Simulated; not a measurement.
**BaTiO3 (P4mm): modes against biaxial strain in the (001) plane, that of a and b**

Wanted: the shifts of the zone-centre modes of BaTiO3 (P4mm) with strain.

Calculated with an electronic-structure code; DFT LDA, scalar-relativistic, plane waves, PAW; PAW set soft_1.

The database entry behind the starting cell differs from later determinations by our own check (c/a about 0.6 % short), so it need not match the best structure at ambient conditions.

### Step 1. The starting structure

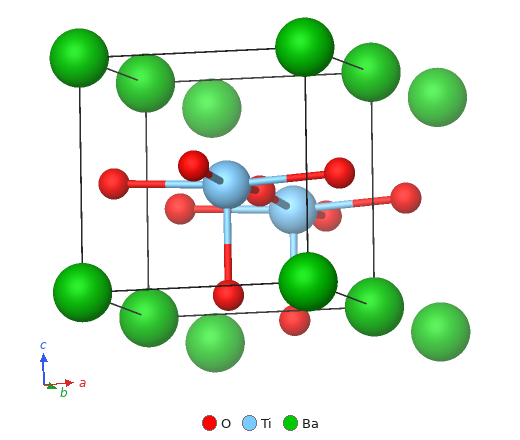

Start, viewed slightly off an axis; oxygen red, titanium blue, barium green. 1×2×1 cells are drawn. Some periodic images of atoms are drawn too.

Coordinates:

```cif
data_structure
_symmetry_space_group_name_H-M 'P4mm'
_symmetry_Int_Tables_number 99
_cell_length_a 3.9998
_cell_length_b 3.9998
_cell_length_c 4.0180
_cell_angle_alpha 90.000
_cell_angle_beta 90.000
_cell_angle_gamma 90.000
_cell_volume 64.28
loop_
_atom_site_label
_atom_site_type_symbol
_atom_site_symmetry_multiplicity
_atom_site_Wyckoff_symbol
_atom_site_fract_x
_atom_site_fract_y
_atom_site_fract_z
_atom_site_occupancy
O1 O 1 b 0.50000 0.50000 0.01900 1
O2 O 2 c 0.50000 0.00000 0.51700 1
Ti1 Ti 1 b 0.50000 0.50000 0.49000 1
Ba1 Ba 1 a 0.00000 0.00000 0.00000 1
```

### Step 2. A rough relaxation first

The start is far from rest, so a relaxation with loose tolerances brings it close first.

The input, input.yaml:

```yaml
crystal:
  lattice:
    - [3.9998, 0.0, 0.0]
    - [0.0, 3.9998, 0.0]
    - [0.0, 0.0, 4.018]
  atoms:
    - { symbol: O, position: [0.5, 0.5, 0.019] }
    - { symbol: O, position: [0.5, 0.0, 0.517] }
    - { symbol: O, position: [0.0, 0.5, 0.517] }
    - { symbol: Ti, position: [0.5, 0.5, 0.49] }
    - { symbol: Ba, position: [0.0, 0.0, 0.0] }
kpoints:
  mp_grid: { grid: [6, 6, 6] }
hamiltonian:
  xc: lda
  pseudopotentials: { kind: paw, paw: { folder: soft_1 }, xc_functional: pbe }
scf:
  occupations: { method: gaussian, width: 0.1 }
output:
  forces: true
  stress: true
  eigenvalues: true
relax:
  adjacent_minimum: "off"
  f_tol: 0.05
  max_steps: 80
  cell: { stress_tol: 0.5 }
```

Run with:

```console
dft run input.yaml --threads 8 --pin off --max-ram 20480MiB --backend cpu --events-out ev --progress --plain --runs-dir out
```

Numbers of over 12 decimals in the logs are rounded to 6 here.

The program printed:

```text
The last accepted step is kept in <dir> (removed where the run ends without a failure and the disk answers)
Engine: dft, aarch64-unknown-linux-gnu
Pseudopotentials: kind: paw
Pseudopotential: O, paw, valence charge 6, recommended cutoff 420 eV (normal), soft_1/O.paw
Pseudopotential: Ti, paw, valence charge 12, recommended cutoff 420 eV (normal), soft_1/Ti.paw
[...]
cell:  # Å, volume = 61.3637 Å³
    - [3.927374, 0, -1.3691710893729163e-17]
    - [0, 3.927374, 0]
    - [-1.3754011293315613e-17, 0, 3.978390]
  atoms:
    - { symbol: O, position: [0.5, 0.5, 0.022631] }
    - { symbol: O, position: [0.5, 0, 0.515466] }
    - { symbol: O, position: [-2.9930111831145027e-19, 0.5, 0.515466] }
    - { symbol: Ti, position: [0.5, 0.5, 0.488502] }
    - { symbol: Ba, position: [1.822377297619972e-19, 0, 0.000933724] }
[key lines of the parts left out:]
SCF converged after 6 iterations
Free energy (F): -9904.638214 eV
Fermi energy:    11.510120 eV
P = ⅓ Tr σ = -0.1563 GPa (-1.563 kbar)
```

Wall time 9.5 s (8 threads of Arm Neoverse V2, shared host); peak memory 0.51 GiB.

The steps of the relaxation:

```csv
step,energy less that of the first step (eV),largest force component (eV/Å),pressure (GPa),volume (Å³)
1,0.0000,0.4241,-8.53,64.28
2,-0.0952,0.0885,1.00,60.94
3,-0.0954,0.0800,-0.05,61.30
4,-0.0958,0.0384,-0.13,61.32
5,-0.0960,0.0343,-0.01,61.28
6,-0.0961,0.0371,0.06,61.27
7,-0.0962,0.0348,0.10,61.28
8,-0.0962,0.0185,0.11,61.32
9,-0.0961,0.0075,0.04,61.36
10*,-0.0881,0.0078,-0.16,61.36
```

Relaxation steps marked * repeat the geometry before them on a plane-wave basis chosen anew for their cell, so energy and pressure can jump there.

The run keeps the 8 symmetry operations that it works with, so distortions that break them were not tested.

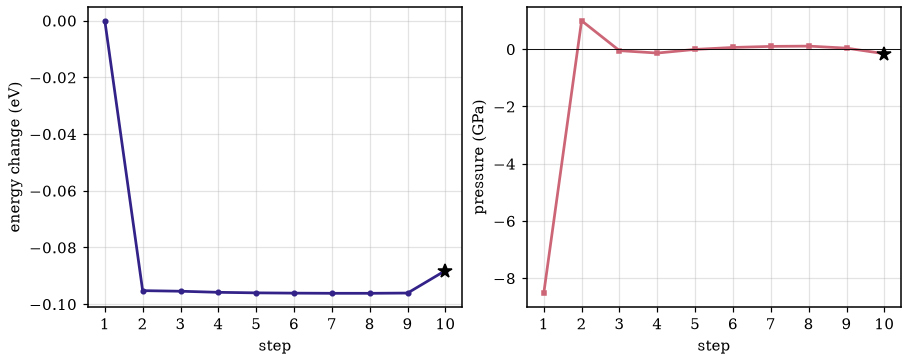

Energy and pressure along the relaxation. Stars mark steps on a basis chosen anew.

```csv
"conventional cell, symmetrised",before,after,change
a (Å),4.000,3.927,-1.8 %
b (Å),4.000,3.927,-1.8 %
c (Å),4.018,3.978,-1.0 %
volume (Å³/atom),12.86,12.27,-4.5 %
```

The atoms that moved most (Å, as changes of fractional coordinates times the final cell):

```csv
atom,dx,dy,dz,length
O1,0.000,0.000,0.014,0.014
O2,0.000,0.000,-0.006,0.006
O3,0.000,0.000,-0.006,0.006
Ti4,0.000,0.000,-0.006,0.006
```

Final coordinates:

```cif
data_structure
_symmetry_space_group_name_H-M 'P 1'
_symmetry_Int_Tables_number 1
_cell_length_a 3.9274
_cell_length_b 3.9274
_cell_length_c 3.9784
_cell_angle_alpha 90.000
_cell_angle_beta 90.000
_cell_angle_gamma 90.000
_cell_volume 61.36
loop_
_atom_site_label
_atom_site_type_symbol
_atom_site_fract_x
_atom_site_fract_y
_atom_site_fract_z
_atom_site_occupancy
O1 O 0.50000 0.50000 0.02263 1
O2 O 0.50000 0.00000 0.51547 1
O3 O 0.00000 0.50000 0.51547 1
Ti4 Ti 0.50000 0.50000 0.48850 1
Ba5 Ba 0.00000 0.00000 0.00093 1
```

This step gave:

```yaml
pressure: -0.1563 GPa
gap_on_the_k_mesh: 1.851 eV
volume_per_atom: 12.27 Å³
```

In this step the volume went from 12.86 to 12.27 Å³/atom.

### Step 3. Relaxation

Harmonic phonons are second derivatives at a point where the forces vanish, and they are wanted at zero stress, so atoms and cell are relaxed first.

The input, input.yaml:

```yaml
crystal:
  lattice:
    - [3.9273737182, 0.0, 0.0]
    - [0.0, 3.9273737182, 0.0]
    - [0.0, 0.0, 3.9783895761]
  atoms:
    - { symbol: O, position: [0.5, 0.5, 0.0226313553] }
    - { symbol: O, position: [0.5, 0.0, 0.5154664837] }
    - { symbol: O, position: [0.0, 0.5, 0.5154664837] }
    - { symbol: Ti, position: [0.5, 0.5, 0.4885019537] }
    - { symbol: Ba, position: [0.0, 0.0, 0.0009337237] }
kpoints:
  mp_grid: { grid: [8, 8, 8] }
hamiltonian:
  xc: lda
  pseudopotentials: { kind: paw, paw: { folder: soft_1 }, xc_functional: pbe }
scf:
  occupations: { method: gaussian, width: 0.02 }
output:
  forces: true
  stress: true
  eigenvalues: true
  write_density: true
  write_potential: true
  elf: true
  volumetric_format: npy
relax:
  adjacent_minimum: "off"
  f_tol: 0.005
  max_steps: 80
  cell: { stress_tol: 0.05 }
```

The program printed:

```text
[...]
Crystal: 5 atoms, lattice volume = 61.364 Å³
Basis set: ecut = 420 eV, 1213 PW (Γ)
Bands: 25, of which v1, the nominal top of the filled ones, is band 20 counted from 1 (19 counted from 0)
Symmetry: 8 space group operations
[...]
k-points: 75 of 512 (time reversal used)
[...]
SCF iter   1: F=—  HF=-9905.108152 eV  |F-HF|=—  |Δ(HF+E_count)|=         —  Δρ=5.43e-2  dr2=1.88e0  ethr=3.10e-3  ⟨swp⟩=8.2  Hψ=9648  notcnv=0
[...]
SCF iter   7: F=-9904.638351 eV  HF=-9904.638351 eV  |F-HF|=4.18e-8  |Δ(HF+E_count)|=   3.19e-7  Δρ=1.10e-5  dr2=6.82e-8  ethr=2.50e-10  ⟨swp⟩=13.1  Hψ=14343  notcnv=0
SCF 1 converged in 7 iterations: F = -9904.638351 eV  dr2 = 6.82e-8
[...]
relax step   1: F+E_penalty+E_count = -9904.63835088 eV  Δ(F+E_penalty+E_count) = +0.000e0 eV  max|allowed force component| = 8.491e-3 eV/Å  Δτ_max = 0.0000 Å  P = -0.155 GPa  Ω = 61.364 Å³  (7 SCF iters, dr2 threshold 1.00e-7 eV, accepted)
Crystal: 5 atoms, lattice volume = 61.304 Å³
[...]
SCF iter   6: F=-9904.638593 eV  HF=-9904.638593 eV  |F-HF|=7.28e-12  |Δ(HF+E_count)|=  7.46e-11  Δρ=1.75e-7  dr2=1.57e-11  ethr=1.00e-12  ⟨swp⟩=4.3  Hψ=9180  notcnv=0
SCF 2 converged in 6 iterations: F = -9904.638593 eV  dr2 = 1.57e-11
relax step   2: F+E_penalty+E_count = -9904.63859338 eV  Δ(F+E_penalty+E_count) = -2.425e-4 eV  max|allowed force component| = 9.543e-3 eV/Å  Δτ_max = 0.0009 Å  P = +0.022 GPa  Ω = 61.304 Å³  energy of the carried Pulay correction = +2.089e-4 eV  (6 SCF iters, accepted)
Crystal: 5 atoms, lattice volume = 61.308 Å³
[...]
SCF iter   6: F=-9904.638581 eV  HF=-9904.638581 eV  |F-HF|=5.46e-12  |Δ(HF+E_count)|=  5.46e-12  Δρ=1.06e-7  dr2=5.75e-12  ethr=1.00e-12  ⟨swp⟩=4.9  Hψ=8275  notcnv=0
SCF 3 converged in 6 iterations: F = -9904.638581 eV  dr2 = 5.75e-12
relax step   3: F+E_penalty+E_count = -9904.63858093 eV  Δ(F+E_penalty+E_count) = +1.245e-5 eV  max|allowed force component| = 7.038e-3 eV/Å  Δτ_max = 0.0009 Å  P = +0.011 GPa  Ω = 61.308 Å³  energy of the carried Pulay correction = +1.964e-4 eV  (6 SCF iters, accepted)
[...]
relax step   4: F+E_penalty+E_count = -9904.63857581 eV  Δ(F+E_penalty+E_count) = +5.120e-6 eV  max|allowed force component| = 6.568e-3 eV/Å  Δτ_max = 0.0005 Å  P = +0.000 GPa  Ω = 61.310 Å³  energy of the carried Pulay correction = +1.883e-4 eV  (6 SCF iters, accepted)
[...]
relax step   5: F+E_penalty+E_count = -9904.63857824 eV  Δ(F+E_penalty+E_count) = -2.433e-6 eV  max|allowed force component| = 7.382e-3 eV/Å  Δτ_max = 0.0003 Å  P = -0.005 GPa  Ω = 61.310 Å³  energy of the carried Pulay correction = +1.888e-4 eV  (6 SCF iters, accepted)
[...]
relax step   6: F+E_penalty+E_count = -9904.63863751 eV  Δ(F+E_penalty+E_count) = -5.927e-5 eV  max|allowed force component| = 1.948e-3 eV/Å  Δτ_max = 0.0015 Å  P = -0.004 GPa  Ω = 61.295 Å³  energy of the carried Pulay correction = +2.397e-4 eV  (6 SCF iters, accepted)
[...]
SCF iter   8: F=-9904.638436 eV  HF=-9904.638436 eV  |F-HF|=0.00e0  |Δ(HF+E_count)|=    0.00e0  Δρ=1.83e-10  dr2=2.23e-17  ethr=1.00e-12  ⟨swp⟩=1.7  Hψ=4360  notcnv=0
SCF 7 converged in 8 iterations: F = -9904.638436 eV  dr2 = 2.23e-17
relax step   7: F+E_penalty+E_count = -9904.63843570 eV  Δ(F+E_penalty+E_count) = +2.018e-4 eV  max|allowed force component| = 1.940e-3 eV/Å  Δτ_max = 0.0000 Å  P = -0.010 GPa  Ω = 61.295 Å³  stress off target by 2.09e-2 GPa  SCF on the basis re-selected at this cell (its energy is not comparable with the rows above)  (8 SCF iters)
[...]
SCF converged after 8 iterations
Free energy (F): -9904.638436 eV
[...]
Internal energy: -9904.638436 eV  (E = F + TS)
E sigma→0 (E₀):  -9904.638436 eV
Fermi energy:    11.522927 eV
[...]
--- Forces (eV/Å), atoms counted from 1 ---
  atom   1  O     -0.00000000     0.00000000     0.00193550
  atom   2  O      0.00000000     0.00000000    -0.00067439
  atom   3  O     -0.00000000    -0.00000000    -0.00067439
  atom   4  Ti    -0.00000000     0.00000000    -0.00094264
  atom   5  Ba     0.00000000     0.00000000     0.00033280
  max |Σ_I F_I| component: 2.31e-5 eV/Å
--- Stress (GPa, compression-positive) ---
       -0.004514      -0.000000      -0.000000
       -0.000000      -0.004514       0.000000
       -0.000000       0.000000      -0.020890
  P = ⅓ Tr σ = -0.0100 GPa (-0.100 kbar)
--- Band table (eV; the first three rows and the last of 75) ---
  k-point 0: bands = [... 16 lower, 9.3133, 10.3407, 10.3581, 10.3581, 12.4489, 12.6967, 12.6967, 15.0345, ... 1 higher]
  k-point 1: bands = [... 16 lower, 9.1739, 9.9812, 10.2879, 10.2879, 12.4689, 12.9771, 12.9771, 15.0358, ... 1 higher]
  k-point 2: bands = [... 16 lower, 8.8717, 9.3109, 10.1281, 10.1281, 12.5182, 13.5866, 13.5866, 15.0378, ... 1 higher]
  k-point 74: bands = [... 16 lower, 8.2378, 10.4691, 10.4691, 10.5969, 15.0813, 15.0813, 15.1093, 17.4214, ... 1 higher]
--- Relaxed structure (6 steps of the walk, 6 accepted, 1 SCFs on fresh bases) ---
[...]
cell:  # Å, volume = 61.2952 Å³
    - [3.926985, 0.0, 0]
    - [0.0, 3.926985, 0.0]
    - [0, 0.0, 3.974734]
  atoms:
    - { symbol: O, position: [0.5, 0.5, 0.022100] }
    - { symbol: O, position: [0.5, 0.0, 0.515471] }
    - { symbol: O, position: [0, 0.5, 0.515471] }
    - { symbol: Ti, position: [0.5, 0.5, 0.488895] }
    - { symbol: Ba, position: [0, 0.0, 0.0010629] }
```

It took 12 s on 8 threads; peak memory 0.56 GiB.

Little changed from the start: no atom moved by 0.005 Å and no cell edge by 0.1 %.

Numbers from this step:

```yaml
pressure: -0.009973 GPa
gap_on_the_k_mesh: 1.852 eV
volume_per_atom: 12.26 Å³
```

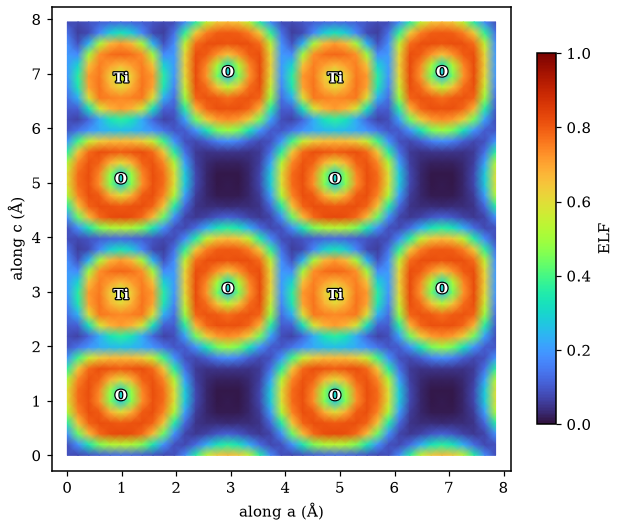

ELF in the ac plane at fractional y = 0.500, with atoms of O and Ti within 0.2 Å of it. It is the smooth field of the valence electrons, not physical close to the nuclei. The map starts off the cell's origin, so that atoms lie inside it.

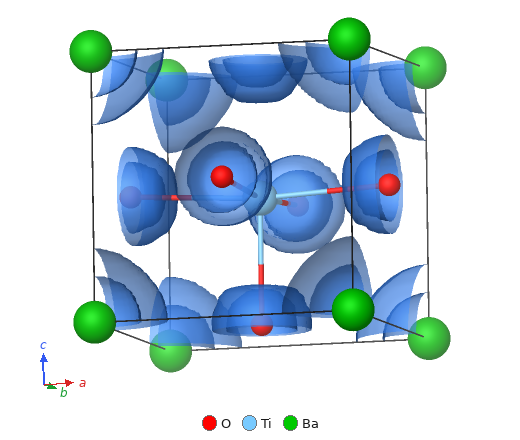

Surface of ELF = 0.8.

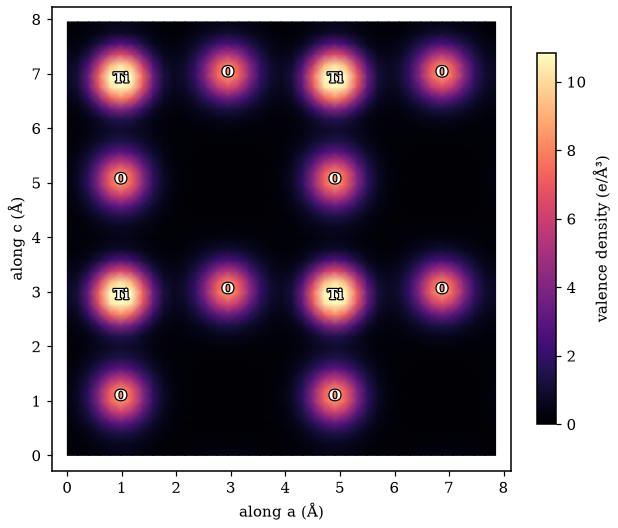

Valence density in the ac plane at fractional y = 0.500, with atoms of O and Ti within 0.2 Å of it. It is the smooth field of the valence electrons, not physical close to the nuclei. The map starts off the cell's origin, so that atoms lie inside it.

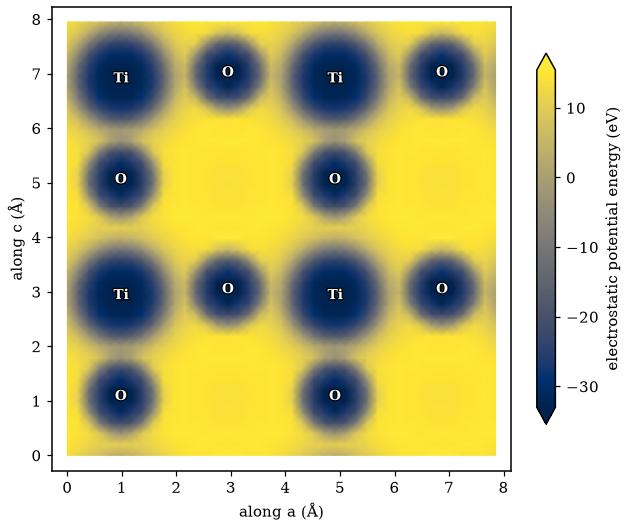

Electrostatic potential energy in the ac plane at fractional y = 0.500, with atoms of O and Ti within 0.2 Å of it. With pseudopotentials it is smooth inside the atoms' cores, unlike the true potential. The map starts off the cell's origin, so that atoms lie inside it.

In this step the volume went from 12.27 to 12.26 Å³/atom.

### Step 4. Tight relaxation

Phonons need small forces and stress, so the relaxation is finished with tight tolerances on 8×8×8 k points.

The input, input.yaml:

```yaml
crystal:
  lattice:
    - [3.926985163, 0.0, 0.0]
    - [0.0, 3.926985163, 0.0]
    - [0.0, 0.0, 3.9747338287]
  atoms:
    - { symbol: O, position: [0.5, 0.5, 0.0220999154] }
    - { symbol: O, position: [0.5, 0.0, 0.5154712037] }
    - { symbol: O, position: [0.0, 0.5, 0.5154712037] }
    - { symbol: Ti, position: [0.5, 0.5, 0.4888947737] }
    - { symbol: Ba, position: [0.0, 0.0, 0.0010629036] }
kpoints:
  mp_grid: { grid: [8, 8, 8] }
hamiltonian:
  xc: lda
  pseudopotentials: { kind: paw, paw: { folder: soft_1 }, xc_functional: pbe }
scf:
  occupations: { method: fixed }
output:
  forces: true
  stress: true
  eigenvalues: true
relax:
  adjacent_minimum: "off"
  f_tol: 0.001
  max_steps: 60
  cell: { stress_tol: 0.01 }
```

The program printed:

```text
[...]
Crystal: 5 atoms, lattice volume = 61.295 Å³
Basis set: ecut = 420 eV, 1213 PW (Γ)
Bands: 25, of which v1, the nominal top of the filled ones, is band 20 counted from 1 (19 counted from 0)
Symmetry: 8 space group operations
[...]
k-points: 75 of 512 (time reversal used)
[...]
--- Relaxed structure (2 steps of the walk, 2 accepted, 1 SCFs on fresh bases) ---
[...]
cell:  # Å, volume = 61.2921 Å³
    - [3.926971, 0, 0]
    - [0, 3.926971, 0]
    - [0, 0, 3.974562]
  atoms:
    - { symbol: O, position: [0.500000, 0.500000, 0.022104] }
    - { symbol: O, position: [0.500000, 0, 0.515455] }
    - { symbol: O, position: [0, 0.500000, 0.515455] }
    - { symbol: Ti, position: [0.500000, 0.500000, 0.488898] }
    - { symbol: Ba, position: [0, 0, 0.00108764] }
[key lines of the parts left out:]
SCF converged after 6 iterations
Free energy (F): -9904.638440 eV
Fermi energy:    10.597625 eV
P = ⅓ Tr σ = -0.0001 GPa (-0.001 kbar)
```

Wall time 5.1 s (8 threads); peak memory 0.55 GiB; 38 s of CPU time.

Little changed from the start: no atom moved by 0.005 Å and no cell edge by 0.1 %.

This step gave:

```
pressure : -7.60e-5 GPa
```

The largest force component left is 0.57 meV/Å and the pressure is 0.000 GPa, within the tolerances set. The cell now holds 12.26 Å³/atom.

(Continued in part 2 of 4.)

[Logs are printed without paths, hosts, clocks, repeated set-up lines and the standing remarks that a program may print on its own settings, such as how far it seeks lower states.]

[Hosts, paths, dates, database ids (printed as entryN), source tags and the programs' standing remarks are cut or masked in the printed files.]
